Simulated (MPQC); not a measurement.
**BSiH5 (boranylsilane) at 6 levels**

Wanted: a comparison of 6 runs (HF/STO-3G, HF/3-21G, HF/6-31G*, HF/def2-SVP, PBE0/def2-SVP, SVWN5/def2-SVP) of BSiH5 (boranylsilane). 

The calculation is run with MPQC 2.3.1.

**1. The structure to begin with**

BSiH5 has 7 atoms, charge 0, and is taken as a singlet. SMILES: `B[SiH3]`. The shape is that of a PBE0-D4/def2-TZVP optimisation.

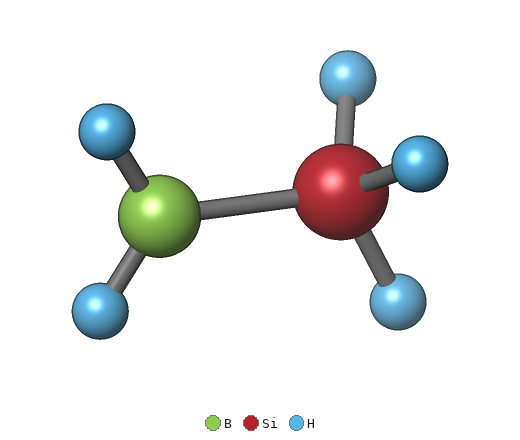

Viewed from a chosen angle; boron green, silicon red, hydrogen blue.

**2. Energy and forces at HF/STO-3G (run 1)**

Input file mol.in:

```
% BH5Si
molecule<Molecule>: (
  symmetry = c1
  unit = angstrom
  { atoms geometry } = {
    B  [ -0.043200    -1.189000     0.204300 ]
    Si [ 0.089100     0.785300    -0.148500 ]
    H  [ -1.126000    -1.690600     0.290100 ]
    H  [ 0.906400    -1.902500     0.335400 ]
    H  [ -0.616000     1.093400    -1.427200 ]
    H  [ -0.623600     1.516700     0.939600 ]
    H  [ 1.474500     1.318800    -0.239500 ]
  }
)
basis<GaussianBasisSet>: (
  name = "STO-3G"
  molecule = $:molecule
  basisdir = "."
  puream = yes
)
mpqc: (
  checkpoint = no
  savestate = no
  restart = no
  do_energy = yes
  do_gradient = yes
  optimize = no
  mole<CLHF>: (
    molecule = $:molecule
    basis = $:basis
    total_charge = 0
    memory = 1000000000
    print_evals = yes
    print_npa = yes
    maxiter = 120
    value_accuracy = 1e-08
    guess_wavefunction<CLHF>: (
      molecule = $:molecule
      total_charge = 0
      memory = 1000000000
      value_accuracy = 1e-3
      basis<GaussianBasisSet>: (
        name = "STO-3G"
        molecule = $:molecule
      )
    )
  )
)
```

The basis set STO-3G is read from a file made from the Basis Set Exchange's data (not shown).

The run is started by

```sh
mpqc mol.in > mol.out
```

The program printed:

```text
MPQC: Massively Parallel Quantum Chemistry
[...]
      CLSCF::init: total charge = 0
[...]
      nbasis = 19
[...]
      iter     1 energy = -312.4433921184 delta = 4.36102e-01
[...]
  LUMO is    13   A =   0.230545
  total scf energy = -312.8424896310
[...]
Value of the MolecularEnergy: -312.8424896310
  Gradient of the MolecularEnergy:
      1    0.0009909366
      2    0.0023846460
      3   -0.0004137895
      4    0.0065156823
      5   -0.0172875676
      6    0.0031529680
      7   -0.0209859409
      8   -0.0082607825
      9    0.0013990317
     10    0.0175041816
     11   -0.0131540899
     12    0.0024146969
[...]
      symmetry = c1
[...]
```

Wall time 0.22 s (1 thread of Arm Neoverse V1, shared host).

**3. Energy and forces at HF/3-21G (run 2)**

Input file input.in:

```
% emacs should use -*- KeyVal -*- mode
molecule<Molecule>: (
  symmetry = c1
  unit = angstrom
  { atoms geometry } = {
    B  [ -0.043200    -1.189000     0.204300 ]
    Si [ 0.089100     0.785300    -0.148500 ]
    H  [ -1.126000    -1.690600     0.290100 ]
    H  [ 0.906400    -1.902500     0.335400 ]
    H  [ -0.616000     1.093400    -1.427200 ]
    H  [ -0.623600     1.516700     0.939600 ]
    H  [ 1.474500     1.318800    -0.239500 ]
  }
)
basis<GaussianBasisSet>: (
  name = "3-21G"
  molecule = $:molecule
  basisdir = "."
  puream = yes
)
mpqc: (
  checkpoint = no
  savestate = no
  restart = no
  do_energy = yes
  do_gradient = yes
  optimize = no
  mole<CLHF>: (
    molecule = $:molecule
    basis = $:basis
    total_charge = 0
    memory = 1000000000
    print_evals = yes
    print_npa = yes
    maxiter = 120
    value_accuracy = 1e-08
    guess_wavefunction<CLHF>: (
      molecule = $:molecule
      total_charge = 0
      memory = 1000000000
      value_accuracy = 1e-3
      basis<GaussianBasisSet>: (
        name = "MINI (Huzinaga)"
        molecule = $:molecule
      )
    )
  )
)
```

The basis set 3-21G is read from a file made from the Basis Set Exchange's data (not shown).

The run is started by

```sh
mpqc input.in > input.out
```

The program printed:

```text
MPQC: Massively Parallel Quantum Chemistry
[...]
      CLSCF::init: total charge = 0
[...]
      nbasis = 19
[...]
      iter     1 energy = -314.4502272598 delta = 4.19272e-01
[...]
  LUMO is    13   A =   0.051021
  total scf energy = -314.7829862546
[...]
Value of the MolecularEnergy: -314.7829862546
  Gradient of the MolecularEnergy:
      1    0.0001885123
      2    0.0109912102
      3   -0.0019585844
      4    0.0012107652
      5   -0.0056615832
      6    0.0010478935
      7   -0.0031397237
      8   -0.0014521332
      9    0.0002458855
     10    0.0026599840
     11   -0.0022492672
     12    0.0004098807
[...]
      symmetry = c1
[...]
```

It took 0.81 s on 1 thread of Arm Neoverse V1, shared host.

Runs 3 to 5 aren't shown in full; the table further down has their settings and results.

**4. Energy and forces at SVWN5/def2-SVP (run 6)**

Input file mol.in:

```
% BH5Si
molecule<Molecule>: (
    symmetry = c1
    unit = angstrom
    { atoms geometry } = {
        B  [ -0.043200 -1.189000 0.204300 ]
        Si [ 0.089100 0.785300 -0.148500 ]
        H  [ -1.126000 -1.690600 0.290100 ]
        H  [ 0.906400 -1.902500 0.335400 ]
        H  [ -0.616000 1.093400 -1.427200 ]
        H  [ -0.623600 1.516700 0.939600 ]
        H  [ 1.474500 1.318800 -0.239500 ]
    }
)
basis<GaussianBasisSet>: (
    name = "def2-SVP"
    molecule = $:molecule
    basisdir = "."
    puream = yes
)
mpqc: (
    checkpoint = no
    savestate = no
    restart = no
    do_energy = yes
    do_gradient = yes
    optimize = no
    mole<CLKS>: (
        molecule = $:molecule
        basis = $:basis
        total_charge = 0
        memory = 1000000000
        print_evals = yes
        print_npa = yes
        maxiter = 120
        value_accuracy = 1e-08
        functional<StdDenFunctional>: ( name = "SVWN5" )
        integrator<RadialAngularIntegrator>: ( grid = xfine )
        guess_wavefunction<CLHF>: (
            molecule = $:molecule
            total_charge = 0
            memory = 1000000000
            value_accuracy = 1e-3
            basis<GaussianBasisSet>: (
                name = "STO-3G"
                molecule = $:molecule
            )
        )
    )
)
```

The basis set def2-SVP is read from a file made from the Basis Set Exchange's data (not shown).

The run is started by

```sh
mpqc -o mol.out mol.in
```

The program printed:

```text
MPQC: Massively Parallel Quantum Chemistry
[...]
      CLSCF::init: total charge = 0
[...]
      nbasis = 19
[...]
      iter     1 energy = -312.4433921184 delta = 4.36102e-01
[...]
  Integrated electron density error = 0.000046333340
  iter     1 energy = -315.5212063958 delta = 1.41969e-01
  Integrated electron density error = -0.000068847835
  iter     2 energy = -315.6597384669 delta = 2.73174e-02
[...]
  Integrated electron density error = 0.000000044923
  iter    10 energy = -315.6665636086 delta = 2.39178e-07
  Integrated electron density error = 0.000000044923
  iter    11 energy = -315.6665636086 delta = 8.53472e-08
  Integrated electron density error = 0.000000044922
  iter    12 energy = -315.6665636086 delta = 3.40478e-08
[...]
  LUMO is    13   A =  -0.135868
  total scf energy = -315.6665636086
[...]
  Integrated electron density error = 0.000000040505
  Total Gradient:
[...]
Value of the MolecularEnergy: -315.6665636086
  Gradient of the MolecularEnergy:
      1   -0.0008051584
      2   -0.0144180959
      3    0.0025806973
      4   -0.0017187499
      5    0.0117341868
      6   -0.0020710737
      7    0.0102497796
      8    0.0043000923
      9   -0.0007341407
     10   -0.0091962449
     11    0.0063695506
     12   -0.0011746321
[...]
        symmetry = c1
[...]
```

Run time: 17 s. Hardware: 1 thread of Arm Neoverse V1, shared host; peak memory 0.2 GiB.

**5. Overview of the runs**

```csv
run,level,starting guess,integration grid,energy (Eh),HOMO energy (eV),LUMO energy (eV),HOMO–LUMO gap (eV),wall time
1,HF/STO-3G,STO-3G,–,-312.842490,-9.59,6.27,15.86,0.22 s
2,HF/3-21G,MINI (Huzinaga),–,-314.782986,-11.44,1.39,12.82,0.81 s
3,HF/6-31G* (spherical functions),STO-3G,–,-316.460701,-11.37,1.60,12.97,2.5 s
4,HF/def2-SVP,huckel STO-3G,–,-316.369695,-11.47,1.24,12.71,6.3 s
5,PBE0/def2-SVP,MINI (Huzinaga),xfine,-317.010366,-8.49,-2.45,6.04,33 s
6,SVWN5/def2-SVP,STO-3G,xfine,-315.666564,-7.27,-3.70,3.58,17 s
```

**6. Results**

| quantity | value |
| --- | --- |
| run 6: total energy | -315.66656 Eh |
| run 6: HOMO energy | -7.27 eV |
| run 6: LUMO energy | -3.70 eV |
| run 6: HOMO–LUMO gap | 3.58 eV |
| run 6: largest force on an atom | 0.754 eV/Å |

What this shows: The HOMO–LUMO gap runs from 3.58 eV (SVWN5/def2-SVP) to 15.86 eV (HF/STO-3G). The two ends differ in method and basis. Totals of different functionals can't be ranked against each other. In run 1 the basis is minimal, so the values are rough. All runs together took 60 s, the longest 33 s.
